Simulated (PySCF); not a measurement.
# C5H9NOS: runs on many settings, part 2 of 3

PySCF 2.14.0. Atoms count from 0.

## (4) J couplings: KT3/pcSseg-0

The job: settings as JSON, then the geometry in Å.

```
{"job": {"kind": "j", "xc": "KT3", "basis": "pcSseg-0"}, "charge": 0, "multiplicity": 1}
C     -1.335591     0.753194    -0.836282
N     -0.901041    -0.214710     0.142555
C     -1.934357    -0.906512     0.878719
C      0.392054    -0.512016     0.386065
O      0.746723    -1.305620     1.237629
C      1.399668     0.197729    -0.484416
C      2.801191     0.255708    -0.011578
S      1.941989     1.833796     0.069589
H     -2.346959     1.068381    -0.586236
H     -1.345708     0.327257    -1.844776
H     -0.691253     1.631974    -0.827716
H     -2.526650    -0.198186     1.461735
H     -1.452964    -1.613758     1.551237
H     -2.590673    -1.444962     0.192039
H      1.220135     0.134002    -1.553314
H      3.012655    -0.194939     0.949044
H      3.603783     0.200692    -0.734203
```

Level: KT3/pcSseg-0 indirect spin-spin coupling, non-relativistic, gas phase.

The log of the run:

```text
coarse grid: 14784 points
cycle   1  E = -730.4045186268  dE =  1.106e+00  |g| = 9.157e-01  |ddm| = 4.623e+00
cycle   2  E = -728.2756209918  dE =  2.129e+00  |g| = 2.903e+00  |ddm| = 1.117e+01
cycle   3  E = -730.5519752942  dE = -2.276e+00  |g| = 3.152e-01  |ddm| = 1.030e+01
cycle   4  E = -730.5682534950  dE = -1.628e-02  |g| = 2.362e-01  |ddm| = 9.868e-01
cycle   5  E = -730.5817453938  dE = -1.349e-02  |g| = 8.795e-02  |ddm| = 4.372e-01
cycle   6  E = -730.5836330329  dE = -1.888e-03  |g| = 1.664e-02  |ddm| = 1.526e-01
cycle   7  E = -730.5836994299  dE = -6.640e-05  |g| = 5.046e-03  |ddm| = 2.742e-02
cycle   8  E = -730.5837056080  dE = -6.178e-06  |g| = 1.228e-03  |ddm| = 8.951e-03
final grid: 138336 points
cycle   9  E = -730.6559855692  dE = -1.427e-05  |g| = 1.687e-02  |ddm| = 5.370e-02
cycle  10  E = -730.6555353092  dE =  4.503e-04  |g| = 4.848e-02  |ddm| = 9.122e-02
cycle  11  E = -730.6560434938  dE = -5.082e-04  |g| = 4.743e-03  |ddm| = 7.101e-02
cycle  12  E = -730.6560488527  dE = -5.359e-06  |g| = 1.072e-03  |ddm| = 9.784e-03
cycle  13  E = -730.6560492006  dE = -3.479e-07  |g| = 2.063e-04  |ddm| = 2.288e-03
cycle  14  E = -730.6560492114  dE = -1.081e-08  |g| = 6.732e-05  |ddm| = 3.919e-04
cycle  15  E = -730.6560492125  dE = -1.067e-09  |g| = 1.344e-05  |ddm| = 1.127e-04
cycle  16  E = -730.6560492125  dE = -3.820e-11  |g| = 4.786e-06  |ddm| = 2.120e-05
converged SCF energy = -730.6560492125

Indirect spin-spin couplings (Hz)
  i      j    bonds     total        FC       PSO       DSO        SD
  0 C    1 N    1    -25.317   -24.747     0.048    -0.121    -0.497
  0 C    2 C    2      1.505     1.766    -0.241    -0.020         -
  0 C    3 C    2      0.082     0.319    -0.250     0.013         -
  0 C    4 O    3      1.601     1.299     0.244     0.058         -
  0 C    5 C    3      1.099     1.050    -0.029     0.078         -
  0 C    6 C    4      1.687     1.744    -0.005    -0.052         -
  0 C    7 S    4      1.841     1.836    -0.000     0.005         -
  0 C    8 H    1    152.919   151.150     0.858     0.910         -
  0 C    9 H    1    151.696   149.872     0.908     0.916         -
  0 C   10 H    1    153.477   151.709     0.784     0.983         -
  0 C   11 H    3      1.457     1.493    -0.008    -0.028         -
  0 C   12 H    3      9.076     9.413     0.161    -0.499         -
  0 C   13 H    3      1.417     1.451    -0.030    -0.004         -
  1 N    2 C    1    -27.354   -26.925     0.166    -0.119    -0.476
  1 N    3 C    1    -36.600   -39.641     3.338    -0.171    -0.126
  1 N    4 O    2      5.115     6.887    -3.065    -0.005     1.297
  1 N    5 C    2    -18.405   -18.443     0.054    -0.033     0.018
  1 N    6 C    3     -0.366    -0.360    -0.021     0.021    -0.006
  1 N    7 S    3      0.341     0.230     0.079    -0.001     0.032
  1 N    8 H    2      2.204     2.398    -0.154    -0.022    -0.018
  1 N    9 H    2      2.639     2.808    -0.161    -0.008     0.000
  1 N   10 H    2      2.440     2.609    -0.122    -0.032    -0.014
  1 N   11 H    2      2.195     2.350    -0.144    -0.007    -0.004
  1 N   12 H    2      2.618     2.793    -0.149    -0.033     0.008
  1 N   13 H    2      2.295     2.437    -0.137    -0.007     0.002
  1 N   14 H    3      0.482     0.492     0.041    -0.066     0.016
  1 N   15 H    4      0.223     0.167    -0.038     0.085     0.008
  1 N   16 H    4     -0.312    -0.372    -0.058     0.120    -0.002
  2 C    3 C    2      1.176     1.418    -0.251     0.009         -
  2 C    4 O    3     -2.445    -2.954     0.516    -0.008         -
  2 C    5 C    3      1.961     1.966     0.056    -0.061         -
  2 C    6 C    4      0.742     0.787     0.016    -0.062         -
  2 C    8 H    3      4.445     4.373    -0.102     0.174         -
  2 C    9 H    3      0.066     0.257     0.044    -0.234         -
  2 C   10 H    3      4.439     4.743     0.106    -0.410         -
  2 C   11 H    1    154.087   152.299     0.898     0.889         -
  2 C   12 H    1    155.145   153.524     0.691     0.929         -
  2 C   13 H    1    152.367   150.557     0.923     0.887         -
  2 C   14 H    4     -0.495    -0.346     0.107    -0.255         -
  3 C    4 O    1     38.897    26.561    12.511    -0.175         -
  3 C    5 C    1    108.719   109.483    -1.165     0.401         -
  3 C    6 C    2     -2.779    -2.717    -0.128     0.066         -
  3 C    7 S    2      0.570     1.160    -0.605     0.015         -
  3 C    8 H    3      7.008     7.321     0.066    -0.379         -
  3 C    9 H    3      0.503     0.646    -0.120    -0.022         -
  3 C   10 H    3      2.617     2.651    -0.260     0.226         -
  3 C   11 H    3      2.839     3.125    -0.024    -0.262         -
  3 C   12 H    3      3.599     3.949    -0.594     0.244         -
  3 C   13 H    3      3.310     3.591    -0.014    -0.267         -
  3 C   14 H    2     -1.946    -2.061    -0.090     0.205         -
  3 C   15 H    3      2.939     2.966    -0.282     0.254         -
  3 C   16 H    3      2.262     2.454     0.063    -0.255         -
  4 O    5 C    2     -9.604    -9.721     0.122    -0.005         -
  4 O    6 C    3     -3.100    -3.369     0.288    -0.019         -
  4 O    8 H    4     -0.238    -0.593     0.141     0.214         -
  4 O    9 H    4     -2.241    -2.597     0.171     0.186         -
  4 O   10 H    4     -0.504    -0.948     0.266     0.179         -
  4 O   11 H    4     -0.941    -1.274     0.213     0.120         -
  4 O   12 H    4      1.169     1.059     0.385    -0.274         -
  4 O   13 H    4     -1.126    -1.448     0.189     0.133         -
  4 O   14 H    3     -1.278    -1.596     0.104     0.214         -
  4 O   15 H    4      0.179     0.274     0.124    -0.219         -
  5 C    6 C    1     59.644    61.225    -1.883     0.303         -
  5 C    7 S    1    -22.754   -24.761     1.955     0.051         -
  5 C    8 H    4     -0.467    -0.350     0.113    -0.230         -
  5 C    9 H    4     -0.278    -0.405    -0.079     0.206         -
  5 C   10 H    4     -0.466    -0.818    -0.194     0.546         -
  5 C   11 H    4     -0.204    -0.087     0.120    -0.236         -
  5 C   12 H    4     -0.636    -0.544     0.124    -0.216         -
  5 C   13 H    4     -0.966    -0.870     0.114    -0.210         -
  5 C   14 H    1    188.707   186.667     0.678     1.362         -
  5 C   15 H    2     -5.538    -5.354    -0.140    -0.044         -
  5 C   16 H    2     -2.817    -2.575    -0.129    -0.113         -
  6 C    7 S    1    -21.044   -22.664     1.578     0.041         -
  6 C    8 H    5      0.207     0.399     0.116    -0.309         -
  6 C    9 H    5     -0.170    -0.058     0.076    -0.188         -
  6 C   10 H    5      0.157     0.305     0.016    -0.163         -
  6 C   14 H    2     -3.414    -3.184    -0.103    -0.127         -
  6 C   15 H    1    193.142   191.555     0.532     1.055         -
  6 C   16 H    1    191.321   189.679     0.644     0.999         -
  7 S    9 H    5     -0.215    -0.198     0.014    -0.031         -
  7 S   10 H    5     -0.290    -0.419     0.007     0.122         -
  7 S   14 H    2      2.170     1.660     0.552    -0.041         -
  7 S   15 H    2      2.242     1.850     0.448    -0.056         -
  7 S   16 H    2      2.238     1.800     0.506    -0.068         -
  8 H    9 H    2    -15.115   -14.002     0.908    -2.021         -
  8 H   10 H    2    -16.270   -15.247     0.804    -1.826         -
  8 H   11 H    4      0.289    -0.508    -0.726     1.523         -
  8 H   12 H    4     -0.788     0.211     0.650    -1.650         -
  8 H   14 H    5     -0.581    -0.022     0.455    -1.014         -
  8 H   15 H    6     -0.585     0.103     0.443    -1.131         -
  8 H   16 H    6     -0.719    -0.030     0.455    -1.145         -
  9 H   10 H    2    -14.044   -13.091     0.869    -1.822         -
  9 H   11 H    4     -1.369    -0.509     0.567    -1.426         -
  9 H   12 H    4     -1.250    -0.276     0.631    -1.605         -
  9 H   13 H    4     -0.332    -0.392    -0.208     0.268         -
  9 H   14 H    5      1.047    -0.107    -0.818     1.972         -
  9 H   15 H    6     -0.637    -0.013     0.425    -1.049         -
  9 H   16 H    6     -0.372    -0.033     0.239    -0.578         -
 10 H   11 H    4     -0.606    -0.094     0.279    -0.791         -
 10 H   13 H    4     -1.682    -0.676     0.687    -1.693         -
 10 H   14 H    5      1.435     0.411    -0.674     1.698         -
 10 H   15 H    6     -0.616     0.018     0.313    -0.948         -
 10 H   16 H    6     -0.565    -0.043     0.270    -0.792         -
 11 H   12 H    2    -15.599   -14.428     0.858    -2.029         -
 11 H   13 H    2    -13.371   -12.189     1.004    -2.185         -
 11 H   15 H    6     -0.425    -0.011     0.270    -0.683         -
 11 H   16 H    6     -0.667    -0.043     0.412    -1.035         -
 12 H   13 H    2    -15.513   -14.328     0.870    -2.054         -
 12 H   14 H    5     -0.576     0.031     0.467    -1.073         -
 12 H   15 H    6     -0.224    -0.007     0.161    -0.378         -
 12 H   16 H    6     -0.550     0.005     0.381    -0.936         -
 13 H   15 H    6     -0.522     0.003     0.374    -0.899         -
 13 H   16 H    6     -0.455     0.073     0.365    -0.893         -
 14 H   15 H    3      1.804     3.276     0.937    -2.409         -
 14 H   16 H    3      3.938     3.870    -0.041     0.109         -
 15 H   16 H    2     -7.762    -6.575     1.271    -2.458         -
```

It took 16 s on 1 thread of Arm Neoverse V2, shared host; peak memory 0.49 GiB.

The basis is not made for couplings: without tight functions at the nuclei these values are rough.

Couplings of 1 Hz or more, nine at most for each number of bonds, with means over like pairs (isotopes 13C, 1H, 15N, 17O, 33S):

| pair | bonds | J (Hz) | Fermi contact (Hz) | dihedral (°) |
| --- | --- | --- | --- | --- |
| C6–H15 | 1 | 193.1 | 191.6 | – |
| C6–H16 | 1 | 191.3 | 189.7 | – |
| C5–H14 | 1 | 188.7 | 186.7 | – |
| C2–H11 | 1 | 153.9 | 152.1 | – |
| C0–H8 | 1 | 152.7 | 150.9 | – |
| C3–C5 | 1 | 108.7 | 109.5 | – |
| C5–C6 | 1 | 59.6 | 61.2 | – |
| C3–O4 | 1 | 38.9 | 26.6 | – |
| N1–C3 | 1 | -36.6 | -39.6 | – |
| N1–C5 | 2 | -18.4 | -18.4 | – |
| H8–H9 | 2 | -15.1 | -14.1 | – |
| H11–H12 | 2 | -14.8 | -13.6 | – |
| O4–C5 | 2 | -9.6 | -9.7 | – |
| H15–H16 | 2 | -7.8 | -6.6 | – |
| C5–H15 | 2 | -5.5 | -5.4 | – |
| N1–O4 | 2 | 5.1 | 6.9 | – |
| C6–H14 | 2 | -3.4 | -3.2 | – |
| C5–H16 | 2 | -2.8 | -2.6 | – |
| C0–H11 | 3 | 4.0 | 4.1 | – |
| H14–H16 | 3 | 3.9 | 3.9 | -2 |
| C3–H8 | 3 | 3.4 | 3.5 | – |
| C3–H11 | 3 | 3.2 | 3.6 | – |
| O4–C6 | 3 | -3.1 | -3.4 | -19 |
| C2–H8 | 3 | 3.0 | 3.1 | – |
| C3–H15 | 3 | 2.9 | 3.0 | -2 |
| C2–O4 | 3 | -2.4 | -3.0 | -3 |
| C3–H16 | 3 | 2.3 | 2.5 | 145 |
| C0–S7 | 4 | 1.8 | 1.8 | – |
| C0–C6 | 4 | 1.7 | 1.7 | – |

The spin-dipole term was solved for some atoms only; pairs without it lack that part.

The response was solved for the nuclei of C, H, N alone, so couplings that need other nuclei can be missing.

Quadrupole couplings from the field gradients of the same density:

| atom | isotope | eQq/h (MHz) | η |
| --- | --- | --- | --- |
| S7 | 33S | 52.6 | 0.32 |
| O4 | 17O | 10.1 | 0.21 |
| N1 | 14N | -5.553 | 0.07 |

Shifts (PBE0/pcSseg-1, scaled to CDCl3) and these couplings together give the proton spectrum at 400 MHz below.

1H NMR δ 3.14 (s, 3H), 3.10 (dd, J = 7.8, 1.8 Hz, 1H), 3.06 (s, 3H), 2.83 (dd, J = 3.9, 1.8 Hz, 1H), 2.53 (dd, J = 7.8, 3.9 Hz, 1H).

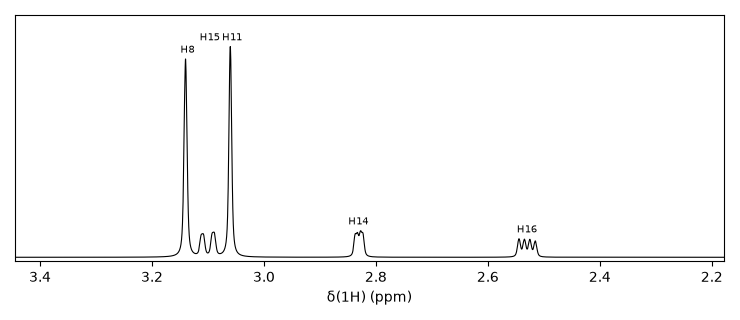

Simulated proton spectrum at 400 MHz, by exact diagonalisation of each spin system; lines 1.2 Hz wide, exchangeable protons uncoupled.

## (5) J couplings: PBE0/6-31G

Same as in step 4 but for these lines:

```diff
@@ -1,2 +1,2 @@
-{"job": {"kind": "j", "xc": "KT3", "basis": "pcSseg-0"}, "charge": 0, "multiplicity": 1}
+{"job": {"kind": "j", "xc": "PBE0", "basis": "6-31G", "scf": {"guess": "atom"}, "grid": 3}, "charge": 0, "multiplicity": 1}
 C     -1.335591     0.753194    -0.836282
```

With the program's defaults for keys left out, this is: PBE0/6-31G indirect spin-spin coupling, non-relativistic, gas phase.

The log of the run:

```text
final grid: 205728 points
cycle   1  E = -723.1836946119  dE =  2.589e+00  |g| = 1.041e+00  |ddm| = 4.555e+00
cycle   2  E = -722.9046630928  dE =  2.790e-01  |g| = 1.547e+00  |ddm| = 3.470e+00
cycle   3  E = -723.3963705679  dE = -4.917e-01  |g| = 4.120e-01  |ddm| = 2.758e+00
cycle   4  E = -723.4333406144  dE = -3.697e-02  |g| = 8.556e-02  |ddm| = 5.653e-01
cycle   5  E = -723.4348024081  dE = -1.462e-03  |g| = 3.264e-02  |ddm| = 1.310e-01
cycle   6  E = -723.4350777628  dE = -2.754e-04  |g| = 4.591e-03  |ddm| = 4.029e-02
cycle   7  E = -723.4350823319  dE = -4.569e-06  |g| = 1.477e-03  |ddm| = 6.554e-03
cycle   8  E = -723.4350829125  dE = -5.806e-07  |g| = 2.366e-04  |ddm| = 2.713e-03
cycle   9  E = -723.4350829238  dE = -1.128e-08  |g| = 1.120e-04  |ddm| = 5.189e-04
cycle  10  E = -723.4350829271  dE = -3.256e-09  |g| = 2.521e-05  |ddm| = 2.027e-04
cycle  11  E = -723.4350829272  dE = -1.628e-10  |g| = 1.100e-05  |ddm| = 6.741e-05
converged SCF energy = -723.4350829272

Indirect spin-spin couplings (Hz)
  i      j    bonds     total        FC       PSO       DSO        SD
  0 C    1 N    1    -16.212   -15.589    -0.031    -0.120    -0.471
  0 C    2 C    2      0.689     0.905    -0.195    -0.020         -
  0 C    3 C    2      1.504     1.712    -0.220     0.012         -
  0 C    4 O    3      1.075     0.785     0.232     0.057         -
  0 C    5 C    3      1.022     0.962    -0.018     0.078         -
  0 C    6 C    4      1.115     1.168     0.001    -0.053         -
  0 C    7 S    4      0.670     0.668    -0.004     0.005         -
  0 C    8 H    1    149.765   148.147     0.713     0.905         -
  0 C    9 H    1    150.011   148.385     0.717     0.909         -
  0 C   10 H    1    150.109   148.495     0.637     0.977         -
  0 C   11 H    3      1.487     1.506     0.011    -0.031         -
  0 C   12 H    3      7.742     8.089     0.155    -0.503         -
  0 C   13 H    3      1.524     1.545    -0.014    -0.007         -
  0 C   14 H    4      0.501     0.269    -0.095     0.327         -
  1 N    2 C    1    -16.904   -16.401     0.071    -0.118    -0.455
  1 N    3 C    1    -21.464   -24.453     3.231    -0.170    -0.072
  1 N    4 O    2      1.192     2.849    -2.786    -0.004     1.134
  1 N    5 C    2     -9.280    -9.327     0.056    -0.032     0.023
  1 N    6 C    3     -0.343    -0.340    -0.019     0.022    -0.006
  1 N    7 S    3      0.174     0.086     0.067    -0.001     0.022
  1 N    8 H    2      1.498     1.715    -0.177    -0.020    -0.021
  1 N    9 H    2      1.664     1.831    -0.163    -0.006     0.001
  1 N   10 H    2      1.588     1.763    -0.130    -0.030    -0.015
  1 N   11 H    2      1.288     1.445    -0.148    -0.005    -0.004
  1 N   12 H    2      1.722     1.925    -0.171    -0.029    -0.002
  1 N   13 H    2      1.376     1.518    -0.139    -0.005     0.001
  1 N   14 H    3      0.386     0.400     0.036    -0.065     0.014
  1 N   15 H    4      0.196     0.141    -0.038     0.086     0.007
  1 N   16 H    4     -0.226    -0.291    -0.054     0.121    -0.001
  2 C    3 C    2     -0.119     0.101    -0.229     0.009         -
  2 C    4 O    3     -1.069    -1.523     0.462    -0.008         -
  2 C    5 C    3      1.403     1.416     0.048    -0.061         -
  2 C    6 C    4      0.300     0.344     0.019    -0.062         -
  2 C    8 H    3      4.583     4.487    -0.076     0.172         -
  2 C    9 H    3      0.201     0.385     0.053    -0.237         -
  2 C   10 H    3      3.990     4.299     0.105    -0.414         -
  2 C   11 H    1    150.993   149.393     0.716     0.884         -
  2 C   12 H    1    151.025   149.531     0.571     0.922         -
  2 C   13 H    1    149.596   147.971     0.743     0.882         -
  2 C   14 H    4     -0.455    -0.305     0.106    -0.256         -
  3 C    4 O    1     20.860     9.218    11.821    -0.179         -
  3 C    5 C    1     74.050    74.763    -1.110     0.397         -
  3 C    6 C    2     -1.324    -1.284    -0.104     0.064         -
  3 C    7 S    2      0.503     1.032    -0.544     0.015         -
  3 C    8 H    3      6.155     6.482     0.055    -0.382         -
  3 C    9 H    3      0.450     0.587    -0.112    -0.024         -
  3 C   10 H    3      2.226     2.241    -0.240     0.225         -
  3 C   11 H    3      2.364     2.657    -0.029    -0.264         -
  3 C   12 H    3      3.199     3.506    -0.551     0.244         -
  3 C   13 H    3      2.733     3.022    -0.020    -0.269         -
  3 C   14 H    2     -0.537    -0.655    -0.082     0.199         -
  3 C   15 H    3      3.010     3.021    -0.261     0.250         -
  3 C   16 H    3      2.283     2.487     0.056    -0.261         -
  4 O    5 C    2     -3.491    -3.698     0.212    -0.005         -
  4 O    6 C    3     -1.102    -1.326     0.243    -0.019         -
  4 O    9 H    4     -1.401    -1.723     0.138     0.184         -
  4 O   10 H    4     -0.234    -0.639     0.227     0.177         -
  4 O   11 H    4     -0.533    -0.857     0.205     0.120         -
  4 O   12 H    4      0.567     0.471     0.373    -0.277         -
  4 O   13 H    4     -0.658    -0.971     0.180     0.133         -
  4 O   14 H    3     -0.777    -1.075     0.086     0.212         -
  5 C    6 C    1     36.394    38.025    -1.930     0.298         -
  5 C    7 S    1    -10.152   -12.051     1.849     0.051         -
  5 C    8 H    4     -0.182    -0.051     0.101    -0.231         -
  5 C   10 H    4      0.439     0.073    -0.185     0.551         -
  5 C   12 H    4     -0.570    -0.461     0.108    -0.217         -
  5 C   13 H    4     -0.808    -0.696     0.100    -0.211         -
  5 C   14 H    1    174.001   172.321     0.307     1.374         -
  5 C   15 H    2     -3.999    -3.821    -0.122    -0.056         -
  5 C   16 H    2     -2.070    -1.811    -0.137    -0.123         -
  6 C    7 S    1     -9.463   -11.013     1.509     0.040         -
  6 C    8 H    5      0.164     0.355     0.120    -0.311         -
  6 C   14 H    2     -2.332    -2.098    -0.097    -0.136         -
  6 C   15 H    1    182.207   180.903     0.244     1.060         -
  6 C   16 H    1    176.272   174.901     0.365     1.006         -
  7 S    9 H    5     -0.162    -0.143     0.012    -0.031         -
  7 S   14 H    2      1.537     1.013     0.566    -0.042         -
  7 S   15 H    2      1.432     1.031     0.459    -0.058         -
  7 S   16 H    2      1.458     1.002     0.526    -0.070         -
  8 H    9 H    2    -19.667   -18.488     0.908    -2.087         -
  8 H   10 H    2    -21.272   -20.133     0.756    -1.895         -
  8 H   11 H    4      0.324    -0.511    -0.690     1.526         -
  8 H   12 H    4     -0.374     0.684     0.609    -1.667         -
  8 H   13 H    4      0.274    -0.014    -0.316     0.604         -
  8 H   14 H    5     -0.430     0.166     0.428    -1.024         -
  8 H   15 H    6     -0.594     0.126     0.418    -1.138         -
  8 H   16 H    6     -0.762    -0.042     0.432    -1.152         -
  9 H   10 H    2    -18.129   -17.135     0.895    -1.889         -
  9 H   11 H    4     -1.612    -0.717     0.548    -1.443         -
  9 H   12 H    4     -1.331    -0.299     0.588    -1.620         -
  9 H   13 H    4     -0.575    -0.627    -0.210     0.262         -
  9 H   14 H    5      1.101    -0.101    -0.774     1.977         -
  9 H   15 H    6     -0.670    -0.016     0.403    -1.056         -
  9 H   16 H    6     -0.393    -0.040     0.230    -0.582         -
 10 H   11 H    4     -0.598    -0.051     0.257    -0.804         -
 10 H   12 H    4      0.479     1.568     0.673    -1.762         -
 10 H   13 H    4     -1.864    -0.801     0.646    -1.709         -
 10 H   14 H    5      1.813     0.733    -0.620     1.700         -
 10 H   15 H    6     -0.617     0.035     0.300    -0.952         -
 10 H   16 H    6     -0.581    -0.047     0.261    -0.795         -
 11 H   12 H    2    -20.364   -19.087     0.820    -2.097         -
 11 H   13 H    2    -17.456   -16.234     1.027    -2.249         -
 11 H   15 H    6     -0.445    -0.008     0.250    -0.687         -
 11 H   16 H    6     -0.698    -0.044     0.388    -1.041         -
 12 H   13 H    2    -20.197   -18.908     0.834    -2.123         -
 12 H   14 H    5     -0.610     0.041     0.428    -1.079         -
 12 H   15 H    6     -0.240    -0.008     0.144    -0.377         -
 12 H   16 H    6     -0.576     0.010     0.355    -0.940         -
 13 H   15 H    6     -0.551     0.003     0.351    -0.904         -
 13 H   16 H    6     -0.457     0.098     0.343    -0.898         -
 14 H   15 H    3      3.234     4.820     0.850    -2.437         -
 14 H   16 H    3      5.870     5.823    -0.042     0.089         -
 15 H   16 H    2     -9.670    -8.261     1.095    -2.504         -
```

Run time: 21 s. Hardware: 1 thread of Arm Neoverse V2, shared host; peak memory 0.65 GiB.

The basis is not made for couplings: without tight functions at the nuclei these values are rough.

Key values: J(C6,H15) 182.2 Hz, J(C6,H16) 176.3 Hz, J(C5,H14) 174.0 Hz (means over like pairs).

(Continued in part 3 of 3.)
